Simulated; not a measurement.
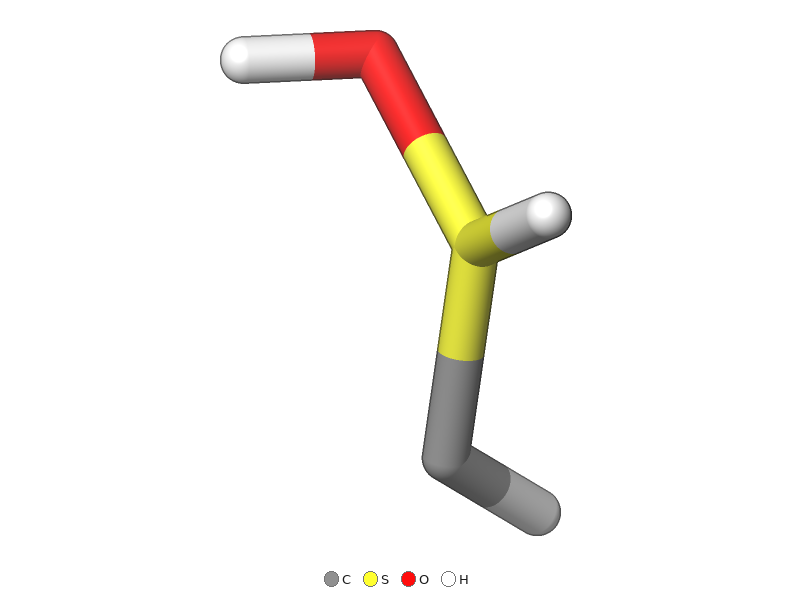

The structure as it stands in the input.

Input:

```yaml
crystal:
  periodic: [false, false, false]
  atoms:
    - {symbol: C, position_ang: [-0.772999, 0.218775, -0.762656]}
    - {symbol: S, position_ang: [0.756590, -0.356640, -0.604174]}
    - {symbol: O, position_ang: [1.504618, -0.045053, 1.098242]}
    - {symbol: H, position_ang: [1.348385, -1.113737, -1.566558]}
    - {symbol: H, position_ang: [-0.957716, 1.277399, -0.955116]}
    - {symbol: H, position_ang: [1.099541, -0.745065, 1.618591]}
basis:
  gaussian: {orbitals: def2-SVPD}
total_charge: -1
hamiltonian: {xc: pbe, dispersion: d4}
relax: {f_tol: 0.03, max_steps: 250}
```

Command:

```sh
dft run in.yaml --threads 2 --pin off --events-out ev --progress --plain --max-ram 4352MiB
```

Result (its end):

```
mean field -13952.15547058 eV, -512.7322564333 hartree, gradient 9.4e-6 eV, S^2 0.000000; 1 other end points of the search recorded, 0 dependent functions left out
the calculation of the forces begins
reference -13952.15551587 eV, -512.7322580975 hartree; 17, 17 occupied and 77, 77 virtual orbitals, 816 factors
Total energy: -13952.25725661 eV, -512.7359970008 hartree
Atom 0 at    -1.056708     0.271066    -0.827512 Å, force     0.007174    -0.003086     0.019169 eV/Å
Atom 1 at     0.182560    -0.764387    -0.515069 Å, force    -0.002123     0.012683    -0.012733 eV/Å
Atom 2 at     1.848299    -0.393263     0.986982 Å, force    -0.024511    -0.005205     0.017942 eV/Å
Atom 3 at     1.341021    -0.443981    -1.249243 Å, force     0.002494    -0.001284     0.002214 eV/Å
Atom 4 at    -0.704844     1.182654    -1.373926 Å, force     0.002090    -0.007438    -0.007087 eV/Å
Atom 5 at     1.368091    -0.616409     1.807096 Å, force     0.014876     0.004330    -0.019507 eV/Å
Dipole moment:     0.036621    -0.191371    -0.329630 e Å
```

The run behind this (6 atoms in its input) took 15 s of wall time on 2 threads of Arm Neoverse V2. The host was shared, and the program was a development build.
